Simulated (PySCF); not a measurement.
# C3H8GeS: core binding energies at several levels of theory, part 2 of 3

PySCF 2.14.0. Atoms count from 0. Earlier steps stand in the parts before.

### Step 6. Core holes by ΔSCF: PBE, X2C

The job: settings as JSON, then the geometry in Å.

```
{"job": {"kind": "xps", "xc": "PBE"}, "charge": 0, "multiplicity": 1}
C     -2.226431    -0.320690     0.526961
Ge    -0.708401     0.385573    -0.454226
C      0.979218    -0.302902     0.318935
C      2.255242     0.130206    -0.324496
S      0.927097    -1.295052     1.605638
H     -3.169920    -0.007791     0.057134
H     -2.202094     0.042080     1.563882
H     -2.174360    -1.417917     0.547135
H     -0.650712     1.929354    -0.396996
H     -0.743425    -0.026778    -1.943883
H      3.131796    -0.318182     0.164186
H      2.250493    -0.139021    -1.395329
H      2.338113     1.230891    -0.289622
```

Level: delta-SCF UKS PBE, pcX-2 on the ionised atom, pcseg-1 elsewhere, spin-free X2C.

Output:

```text
ground state, core basis on atom 0 (C), 158 functions
  cycle   1  E = -2611.57018768  |g| = 5.27e-01
  cycle   2  E = -2611.43808726  |g| = 8.41e-01
  cycle   3  E = -2611.63268477  |g| = 2.07e-01
  cycle   4  E = -2611.64442715  |g| = 8.25e-02
  cycle   5  E = -2611.64636220  |g| = 1.82e-02
  cycle   6  E = -2611.64644577  |g| = 5.40e-03
  cycle   7  E = -2611.64645649  |g| = 6.38e-04
  cycle   8  E = -2611.64645553  |g| = 1.36e-04
  E(ground) = -2611.64992675 Eh
hole in C 1s of atom 0
  cycle   1  E = -2600.44030112  |g| = 1.52e+00
  cycle   2  E = -2598.20535114  |g| = 2.37e+00
  cycle   3  E = -2600.79502278  |g| = 5.33e-01
  cycle   4  E = -2600.80822982  |g| = 5.03e-01
  cycle   5  E = -2600.94461073  |g| = 3.23e-01
  cycle   6  E = -2601.00478488  |g| = 9.43e-02
  cycle   7  E = -2601.00964735  |g| = 1.80e-02
  cycle   8  E = -2601.00982613  |g| = 6.48e-03
  cycle   9  E = -2601.00984721  |g| = 1.61e-03
  cycle  10  E = -2601.00984834  |g| = 5.65e-04
  cycle  11  E = -2601.00984834  |g| = 2.06e-04
  E(ion) = -2601.01331702 Eh   <S^2> = 0.7611   hole on atom = 1.000   binding energy = 289.437 eV
ground state, core basis on atom 2 (C), 158 functions
  cycle   1  E = -2611.64735178  |g| = 7.53e-02
  cycle   2  E = -2611.64555817  |g| = 8.35e-02
  cycle   3  E = -2611.64535966  |g| = 8.64e-02
  cycle   4  E = -2611.64751531  |g| = 1.14e-02
  cycle   5  E = -2611.64755989  |g| = 8.22e-04
  cycle   6  E = -2611.64756283  |g| = 3.32e-04
  E(ground) = -2611.65121726 Eh
hole in C 1s of atom 2
  cycle   1  E = -2600.36725866  |g| = 1.54e+00
  cycle   2  E = -2597.55005311  |g| = 2.74e+00
  cycle   3  E = -2600.80652527  |g| = 4.99e-01
  cycle   4  E = -2599.77909181  |g| = 9.37e-01
  cycle   5  E = -2600.90860540  |g| = 2.54e-01
  cycle   6  E = -2600.93452095  |g| = 2.34e-01
  cycle   7  E = -2600.96001643  |g| = 8.09e-02
  cycle   8  E = -2600.96505942  |g| = 2.26e-02
  cycle   9  E = -2600.96537500  |g| = 7.13e-03
  cycle  10  E = -2600.96540681  |g| = 2.71e-03
  cycle  11  E = -2600.96541425  |g| = 1.34e-03
  cycle  12  E = -2600.96541915  |g| = 8.14e-04
  cycle  13  E = -2600.96542033  |g| = 2.16e-04
  E(ion) = -2600.96910607 Eh   <S^2> = 0.8120   hole on atom = 1.000   binding energy = 290.675 eV
ground state, core basis on atom 3 (C), 158 functions
  cycle   1  E = -2611.64507848  |g| = 7.50e-02
  cycle   2  E = -2611.64432246  |g| = 5.77e-02
  cycle   3  E = -2611.64318826  |g| = 8.29e-02
  cycle   4  E = -2611.64511583  |g| = 1.88e-02
  cycle   5  E = -2611.64522221  |g| = 1.08e-03
  cycle   6  E = -2611.64522316  |g| = 3.07e-04
  E(ground) = -2611.64902402 Eh
hole in C 1s of atom 3
  cycle   1  E = -2600.42118419  |g| = 1.52e+00
  cycle   2  E = -2598.55930494  |g| = 2.43e+00
  cycle   3  E = -2600.54973915  |g| = 8.00e-01
  cycle   4  E = -2600.58489200  |g| = 8.24e-01
  cycle   5  E = -2600.97540486  |g| = 1.04e-01
  cycle   6  E = -2600.98025045  |g| = 4.38e-02
  cycle   7  E = -2600.98131754  |g| = 1.66e-02
  cycle   8  E = -2600.98150813  |g| = 4.37e-03
  cycle   9  E = -2600.98152220  |g| = 1.52e-03
  cycle  10  E = -2600.98152412  |g| = 6.10e-04
  cycle  11  E = -2600.98152412  |g| = 1.60e-04
  E(ion) = -2600.98527239 Eh   <S^2> = 0.7608   hole on atom = 1.000   binding energy = 290.175 eV
ground state, core basis on atom 4 (S), 169 functions
  cycle   1  E = -2611.78263294  |g| = 3.55e-01
  cycle   2  E = -2611.78267558  |g| = 5.05e-02
  cycle   3  E = -2611.78244864  |g| = 4.80e-02
  cycle   4  E = -2611.78288150  |g| = 1.90e-02
  cycle   5  E = -2611.78294436  |g| = 9.47e-03
  cycle   6  E = -2611.78297357  |g| = 1.08e-03
  cycle   7  E = -2611.78297393  |g| = 1.33e-04
  E(ground) = -2611.78694755 Eh
hole in S 1s of atom 4
  cycle   1  E = -2519.70412125  |g| = 5.17e+00
  cycle   2  E = -2518.35614859  |g| = 2.83e+00
  cycle   3  E = -2508.74163661  |g| = 3.10e+00
  cycle   4  E = -2520.83443127  |g| = 3.38e-01
  cycle   5  E = -2520.89201882  |g| = 2.56e-01
  cycle   6  E = -2520.91632970  |g| = 1.62e-01
  cycle   7  E = -2520.92941556  |g| = 4.72e-02
  cycle   8  E = -2520.93068526  |g| = 1.13e-02
  cycle   9  E = -2520.93075980  |g| = 4.43e-03
  cycle  10  E = -2520.93076731  |g| = 9.58e-04
  cycle  11  E = -2520.93077061  |g| = 2.68e-04
  E(ion) = -2520.93471431 Eh   <S^2> = 0.7516   hole on atom = 1.000   binding energy = 2472.215 eV
hole in S 2p of atom 4
  cycle   1  E = -2605.16686855  |g| = 1.53e+00
  cycle   2  E = -2604.00763198  |g| = 1.77e+00
  cycle   3  E = -2605.31945554  |g| = 6.07e-01
  cycle   4  E = -2605.58687497  |g| = 2.21e-01
  cycle   5  E = -2605.58586180  |g| = 2.18e-01
  cycle   6  E = -2605.61193575  |g| = 3.77e-02
  cycle   7  E = -2605.61280310  |g| = 1.32e-02
  cycle   8  E = -2605.61289756  |g| = 3.18e-03
  cycle   9  E = -2605.61290154  |g| = 8.73e-04
  cycle  10  E = -2605.61290046  |g| = 2.66e-04
  E(ion) = -2605.61684319 Eh   <S^2> = 0.7514   hole on atom = 1.001   binding energy = 167.897 eV
  2p3/2 = 167.654 eV   2p1/2 = 168.899 eV
```

Run time: 23 s. Hardware: 1 thread of Arm Neoverse V1, shared host; peak memory 0.69 GiB.

The holes in one table. −ε is the ground-state orbital energy:

```tsv
hole	stands for	environment	ΔSCF (eV; 2p as the shell's mean)	−ε (eV)	⟨S²⟩
C1s on C0	C0	methyl carbon bonded to Ge	289.44	269.1	0.761
C1s on C2	C2	thiocarbonyl carbon	290.68	271.1	0.812
C1s on C3	C3	methyl carbon	290.18	269.5	0.761
S1s on S4	S4	thione sulfur	2472.22	2402.6	0.752
S2p on S4	S4	thione sulfur	168.07	154.4	0.751
```

With the spin-orbit splitting: S4 2p3/2 167.65, 2p1/2 168.90 eV. The table gives each 2p level as the mean over the whole 2p shell (two parts 2p3/2, one part 2p1/2), which differs a little from the single hole in the log.

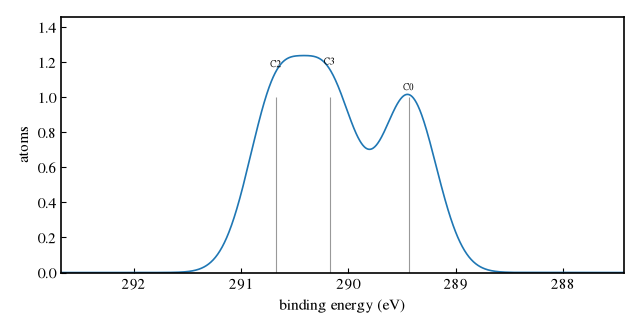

The C1s photoelectron lines, weighted by the number of atoms. Lines are broadened to a width of 0.60 eV (Gaussian).

### Step 7. Core holes by ΔSCF: HF, X2C

Same as in step 6 but for these lines:

```diff
@@ -1,2 +1,2 @@
-{"job": {"kind": "xps", "xc": "PBE"}, "charge": 0, "multiplicity": 1}
+{"job": {"kind": "xps", "xc": "HF"}, "charge": 0, "multiplicity": 1}
 C     -2.226431    -0.320690     0.526961
```

Level: delta-SCF UKS HF, pcX-2 on the ionised atom, pcseg-1 elsewhere, spin-free X2C.

Output:

```text
ground state, core basis on atom 0 (C), 158 functions
  cycle   1  E = -2608.95345326  |g| = 5.27e-01
  cycle   2  E = -2609.01182241  |g| = 4.21e-01
  cycle   3  E = -2609.05922091  |g| = 6.21e-02
  cycle   4  E = -2609.06142711  |g| = 1.25e-02
  cycle   5  E = -2609.06151669  |g| = 4.59e-03
  cycle   6  E = -2609.06153395  |g| = 1.98e-03
  cycle   7  E = -2609.06153728  |g| = 7.99e-04
  cycle   8  E = -2609.06153797  |g| = 2.73e-04
  E(ground) = -2609.06153797 Eh
hole in C 1s of atom 0
  cycle   1  E = -2597.83246367  |g| = 1.49e+00
  cycle   2  E = -2598.18987840  |g| = 7.83e-01
  cycle   3  E = -2598.39351839  |g| = 9.99e-02
  cycle   4  E = -2598.39787268  |g| = 2.23e-02
  cycle   5  E = -2598.39842866  |g| = 1.62e-02
  cycle   6  E = -2598.39879611  |g| = 8.47e-03
  cycle   7  E = -2598.39897625  |g| = 2.38e-03
  cycle   8  E = -2598.39898896  |g| = 6.97e-04
  cycle   9  E = -2598.39898973  |g| = 2.56e-04
  E(ion) = -2598.39898973 Eh   <S^2> = 0.7867   hole on atom = 1.000   binding energy = 290.143 eV
ground state, core basis on atom 2 (C), 158 functions
  cycle   1  E = -2609.06571450  |g| = 3.47e-02
  cycle   2  E = -2609.06590193  |g| = 1.07e-02
  cycle   3  E = -2609.06592460  |g| = 5.94e-03
  cycle   4  E = -2609.06593465  |g| = 8.23e-04
  cycle   5  E = -2609.06593493  |g| = 2.78e-04
  E(ground) = -2609.06593493 Eh
hole in C 1s of atom 2
  cycle   1  E = -2597.74675005  |g| = 1.50e+00
  cycle   2  E = -2597.80923002  |g| = 1.20e+00
  cycle   3  E = -2598.32736603  |g| = 2.04e-01
  cycle   4  E = -2598.34924949  |g| = 5.51e-02
  cycle   5  E = -2598.35257066  |g| = 3.31e-02
  cycle   6  E = -2598.35582166  |g| = 3.29e-02
  cycle   7  E = -2598.35568982  |g| = 3.29e-02
  cycle   8  E = -2598.34639736  |g| = 1.98e-02
  cycle   9  E = -2598.34461497  |g| = 1.03e-02
  cycle  10  E = -2598.34423027  |g| = 5.17e-03
  cycle  11  E = -2598.34417646  |g| = 4.72e-03
  cycle  12  E = -2598.34421788  |g| = 1.97e-03
  cycle  13  E = -2598.34423302  |g| = 1.61e-03
  cycle  14  E = -2598.34421200  |g| = 1.34e-03
  cycle  15  E = -2598.34420714  |g| = 7.73e-04
  cycle  16  E = -2598.34420647  |g| = 8.33e-05
  E(ion) = -2598.34420647 Eh   <S^2> = 0.9010   hole on atom = 1.000   binding energy = 291.753 eV
ground state, core basis on atom 3 (C), 158 functions
  cycle   1  E = -2609.05962321  |g| = 2.58e-02
  cycle   2  E = -2609.05968992  |g| = 8.18e-03
  cycle   3  E = -2609.05970289  |g| = 4.30e-03
  cycle   4  E = -2609.05970785  |g| = 4.87e-04
  E(ground) = -2609.05970785 Eh
hole in C 1s of atom 3
  cycle   1  E = -2597.80826681  |g| = 1.49e+00
  cycle   2  E = -2598.14495889  |g| = 7.85e-01
  cycle   3  E = -2598.35422177  |g| = 1.34e-01
  cycle   4  E = -2598.36184061  |g| = 5.28e-02
  cycle   5  E = -2598.36342388  |g| = 1.72e-02
  cycle   6  E = -2598.36391333  |g| = 1.01e-02
  cycle   7  E = -2598.36416756  |g| = 3.87e-03
  cycle   8  E = -2598.36421210  |g| = 2.04e-03
  cycle   9  E = -2598.36422903  |g| = 2.00e-03
  cycle  10  E = -2598.36422929  |g| = 2.00e-03
  cycle  11  E = -2598.36417929  |g| = 1.39e-03
  cycle  12  E = -2598.36414879  |g| = 4.46e-04
  cycle  13  E = -2598.36414811  |g| = 1.70e-04
  E(ion) = -2598.36414811 Eh   <S^2> = 0.7869   hole on atom = 1.000   binding energy = 291.041 eV
ground state, core basis on atom 4 (S), 169 functions
  cycle   1  E = -2609.19523361  |g| = 1.01e-01
  cycle   2  E = -2609.19548407  |g| = 1.16e-02
  cycle   3  E = -2609.19550255  |g| = 4.13e-03
  cycle   4  E = -2609.19550694  |g| = 1.52e-03
  cycle   5  E = -2609.19550786  |g| = 5.47e-04
  cycle   6  E = -2609.19550815  |g| = 2.70e-04
  E(ground) = -2609.19550815 Eh
hole in S 1s of atom 4
  cycle   1  E = -2516.96986780  |g| = 5.05e+00
  cycle   2  E = -2517.99578721  |g| = 1.17e+00
  cycle   3  E = -2518.15099386  |g| = 1.81e-01
  cycle   4  E = -2518.16296749  |g| = 6.69e-02
  cycle   5  E = -2518.16520718  |g| = 1.18e-02
  cycle   6  E = -2518.16542789  |g| = 6.09e-03
  cycle   7  E = -2518.16550840  |g| = 2.12e-03
  cycle   8  E = -2518.16552038  |g| = 9.65e-04
  cycle   9  E = -2518.16552304  |g| = 6.47e-04
  cycle  10  E = -2518.16552503  |g| = 3.33e-04
  E(ion) = -2518.16552503 Eh   <S^2> = 0.7555   hole on atom = 1.000   binding energy = 2477.052 eV
hole in S 2p of atom 4
  cycle   1  E = -2602.57771929  |g| = 1.49e+00
  cycle   2  E = -2602.93968014  |g| = 5.82e-01
  cycle   3  E = -2603.01257783  |g| = 6.27e-02
  cycle   4  E = -2603.01508536  |g| = 3.67e-02
  cycle   5  E = -2603.01591382  |g| = 9.53e-03
  cycle   6  E = -2603.01610544  |g| = 4.27e-03
  cycle   7  E = -2603.01614612  |g| = 1.27e-03
  cycle   8  E = -2603.01614969  |g| = 6.22e-04
  cycle   9  E = -2603.01615084  |g| = 4.11e-04
  E(ion) = -2603.01615084 Eh   <S^2> = 0.7576   hole on atom = 1.001   binding energy = 168.149 eV
  2p3/2 = 167.782 eV   2p1/2 = 168.967 eV
```

Wall time 37 s (1 thread of Arm Neoverse V1, shared host); peak memory 0.73 GiB.

Binding energies by hole, beside the orbital energy of the ground state; the difference holds orbital relaxation and, for a density functional, its self-interaction error:

```tsv
hole	stands for	environment	ΔSCF (eV; 2p as the shell's mean)	−ε (eV)	⟨S²⟩
C1s on C0	C0	methyl carbon bonded to Ge	290.14	305.6	0.787
C1s on C2	C2	thiocarbonyl carbon	291.75 (doubtful)	308.0	0.901
C1s on C3	C3	methyl carbon	291.04	306.2	0.787
S1s on S4	S4	thione sulfur	2477.05	2509.6	0.755
S2p on S4	S4	thione sulfur	168.18	180.1	0.758
```

Doubtful: the ion did not converge, its hole moved, or its ⟨S²⟩ is well above 0.75.

With the spin-orbit splitting: S4 2p3/2 167.78, 2p1/2 168.97 eV. The table gives each 2p level as the mean over the whole 2p shell (two parts 2p3/2, one part 2p1/2), which differs a little from the single hole in the log.

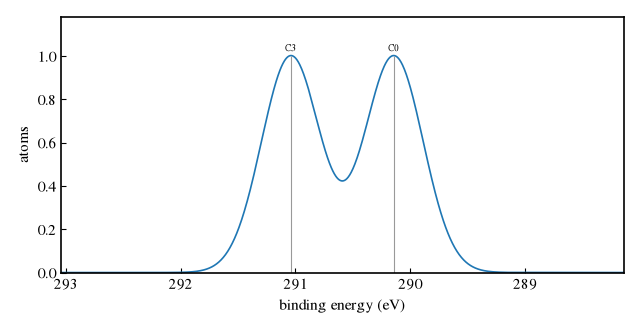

The C1s photoelectron lines, weighted by the number of atoms. Only 2 of the 3 C atoms are covered by sound results. Lines are broadened to a width of 0.60 eV (Gaussian).

### Step 8. Core-electron binding energies: SCAN, X2C

Same as in step 7 but for these lines:

```diff
@@ -1,2 +1,2 @@
-{"job": {"kind": "xps", "xc": "HF"}, "charge": 0, "multiplicity": 1}
+{"job": {"kind": "xps", "basis": "pcX-1"}, "charge": 0, "multiplicity": 1}
 C     -2.226431    -0.320690     0.526961
```

Level: delta-SCF UKS SCAN, pcX-1 on the ionised atom, pcseg-1 elsewhere, spin-free X2C.

Output:

```text
ground state, core basis on atom 0 (C), 137 functions
  cycle   1  E = -2612.12862472  |g| = 4.69e-01
  cycle   2  E = -2612.06243815  |g| = 6.58e-01
  cycle   3  E = -2612.17837103  |g| = 1.85e-01
  cycle   4  E = -2612.18833200  |g| = 5.67e-02
  cycle   5  E = -2612.18926549  |g| = 1.60e-02
  cycle   6  E = -2612.18933592  |g| = 4.72e-03
  cycle   7  E = -2612.18933973  |g| = 1.41e-03
  cycle   8  E = -2612.18934037  |g| = 2.36e-04
  E(ground) = -2612.34177437 Eh
hole in C 1s of atom 0
  cycle   1  E = -2600.94948202  |g| = 1.50e+00
  cycle   2  E = -2599.89909759  |g| = 1.93e+00
  cycle   3  E = -2601.41984959  |g| = 4.11e-01
  cycle   4  E = -2601.43713592  |g| = 3.36e-01
  cycle   5  E = -2601.49770600  |g| = 1.98e-01
  cycle   6  E = -2601.51995343  |g| = 5.15e-02
  cycle   7  E = -2601.52148479  |g| = 7.53e-03
  cycle   8  E = -2601.52152568  |g| = 3.33e-03
  cycle   9  E = -2601.52153376  |g| = 1.57e-03
  cycle  10  E = -2601.52153274  |g| = 5.91e-04
  cycle  11  E = -2601.52153546  |g| = 2.40e-04
  E(ion) = -2601.67313085 Eh   <S^2> = 0.7680   hole on atom = 1.000   binding energy = 290.309 eV
ground state, core basis on atom 2 (C), 137 functions
  cycle   1  E = -2612.18879466  |g| = 5.11e-02
  cycle   2  E = -2612.18617227  |g| = 1.07e-01
  cycle   3  E = -2612.18919777  |g| = 2.68e-02
  cycle   4  E = -2612.18941701  |g| = 5.00e-03
  cycle   5  E = -2612.18942566  |g| = 8.79e-04
  cycle   6  E = -2612.18942468  |g| = 2.05e-04
  E(ground) = -2612.34138160 Eh
hole in C 1s of atom 2
  cycle   1  E = -2600.86983217  |g| = 1.52e+00
  cycle   2  E = -2598.70273337  |g| = 2.46e+00
  cycle   3  E = -2601.33555611  |g| = 4.97e-01
  cycle   4  E = -2601.42261109  |g| = 2.83e-01
  cycle   5  E = -2601.46618865  |g| = 1.23e-01
  cycle   6  E = -2601.47307340  |g| = 5.27e-02
  cycle   7  E = -2601.47518734  |g| = 2.08e-02
  cycle   8  E = -2601.47597261  |g| = 1.21e-02
  cycle   9  E = -2601.47665051  |g| = 8.13e-03
  cycle  10  E = -2601.47683978  |g| = 3.83e-03
  cycle  11  E = -2601.47685324  |g| = 2.04e-03
  cycle  12  E = -2601.47685788  |g| = 9.24e-04
  cycle  13  E = -2601.47685907  |g| = 5.06e-04
  cycle  14  E = -2601.47685956  |g| = 3.72e-04
  E(ion) = -2601.63023535 Eh   <S^2> = 0.9957   hole on atom = 1.000   binding energy = 291.465 eV
ground state, core basis on atom 3 (C), 137 functions
  cycle   1  E = -2612.18876444  |g| = 4.68e-02
  cycle   2  E = -2612.18676910  |g| = 9.35e-02
  cycle   3  E = -2612.18908536  |g| = 2.59e-02
  cycle   4  E = -2612.18928727  |g| = 4.18e-03
  cycle   5  E = -2612.18929235  |g| = 9.76e-04
  cycle   6  E = -2612.18928968  |g| = 2.12e-04
  E(ground) = -2612.34202345 Eh
hole in C 1s of atom 3
  cycle   1  E = -2600.93007596  |g| = 1.50e+00
  cycle   2  E = -2599.71250297  |g| = 2.08e+00
  cycle   3  E = -2601.13699807  |g| = 7.39e-01
  cycle   4  E = -2601.24095419  |g| = 6.51e-01
  cycle   5  E = -2601.49141866  |g| = 7.14e-02
  cycle   6  E = -2601.49344978  |g| = 2.90e-02
  cycle   7  E = -2601.49403619  |g| = 8.25e-03
  cycle   8  E = -2601.49409007  |g| = 3.13e-03
  cycle   9  E = -2601.49409926  |g| = 1.18e-03
  cycle  10  E = -2601.49409873  |g| = 6.02e-04
  cycle  11  E = -2601.49409908  |g| = 3.32e-04
  E(ion) = -2601.64615415 Eh   <S^2> = 0.7678   hole on atom = 1.000   binding energy = 291.049 eV
ground state, core basis on atom 4 (S), 149 functions
  cycle   1  E = -2612.33457458  |g| = 2.66e-01
  cycle   2  E = -2612.33066706  |g| = 1.23e-01
  cycle   3  E = -2612.31474999  |g| = 2.62e-01
  cycle   4  E = -2612.33537850  |g| = 2.17e-02
  cycle   5  E = -2612.33549088  |g| = 5.68e-03
  cycle   6  E = -2612.33550079  |g| = 9.77e-04
  cycle   7  E = -2612.33549956  |g| = 5.87e-04
  cycle   8  E = -2612.33550079  |g| = 9.92e-05
  E(ground) = -2612.47233777 Eh
hole in S 1s of atom 4
  cycle   1  E = -2520.11766855  |g| = 5.08e+00
  cycle   2  E = -2520.04033828  |g| = 2.25e+00
  cycle   3  E = -2517.98437415  |g| = 1.96e+00
  cycle   4  E = -2521.25503162  |g| = 3.63e-01
  cycle   5  E = -2521.11491502  |g| = 6.38e-01
  cycle   6  E = -2521.33739273  |g| = 7.01e-02
  cycle   7  E = -2521.34069119  |g| = 2.14e-02
  cycle   8  E = -2521.34090970  |g| = 9.24e-03
  cycle   9  E = -2521.34095385  |g| = 2.62e-03
  cycle  10  E = -2521.34095729  |g| = 6.82e-04
  cycle  11  E = -2521.34095855  |g| = 2.63e-04
  E(ion) = -2521.47035872 Eh   <S^2> = 0.7516   hole on atom = 1.000   binding energy = 2476.290 eV
hole in S 2p of atom 4
  cycle   1  E = -2605.67618516  |g| = 1.51e+00
  cycle   2  E = -2605.27780792  |g| = 1.38e+00
  cycle   3  E = -2605.97751074  |g| = 4.28e-01
  cycle   4  E = -2606.11479501  |g| = 1.17e-01
  cycle   5  E = -2606.12033004  |g| = 7.58e-02
  cycle   6  E = -2606.12317792  |g| = 2.72e-02
  cycle   7  E = -2606.12353859  |g| = 1.25e-02
  cycle   8  E = -2606.12363436  |g| = 2.39e-03
  cycle   9  E = -2606.12363668  |g| = 9.54e-04
  cycle  10  E = -2606.12363852  |g| = 5.71e-04
  cycle  11  E = -2606.12363894  |g| = 2.11e-04
  E(ion) = -2606.26900703 Eh   <S^2> = 0.7533   hole on atom = 1.001   binding energy = 168.801 eV
  2p3/2 = 168.630 eV   2p1/2 = 169.884 eV
```

Wall time 31 s (1 thread of Arm Neoverse V1, shared host); peak memory 0.53 GiB.

The holes in one table. −ε is the ground-state orbital energy:

```tsv
hole	stands for	environment	ΔSCF (eV; 2p as the shell's mean)	−ε (eV)	⟨S²⟩
C1s on C0	C0	methyl carbon bonded to Ge	290.31	273.5	0.768
C1s on C2	C2	thiocarbonyl carbon	291.47 (doubtful)	275.6	0.996
C1s on C3	C3	methyl carbon	291.05	274.0	0.768
S1s on S4	S4	thione sulfur	2476.29	2414.4	0.752
S2p on S4	S4	thione sulfur	169.05	157.6	0.753
```

Doubtful: the ion did not converge, its hole moved, or its ⟨S²⟩ is well above 0.75.

With the spin-orbit splitting: S4 2p3/2 168.63, 2p1/2 169.88 eV. The table gives each 2p level as the mean over the whole 2p shell (two parts 2p3/2, one part 2p1/2), which differs a little from the single hole in the log.

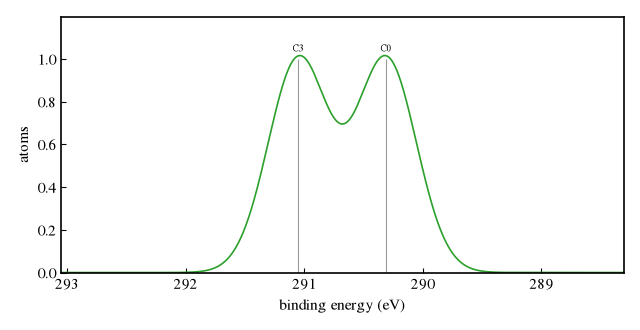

The C1s photoelectron lines, weighted by the number of atoms. Only 2 of the 3 C atoms are covered by sound results. Lines are broadened to a width of 0.60 eV (Gaussian).

[end of part 2 of 3]
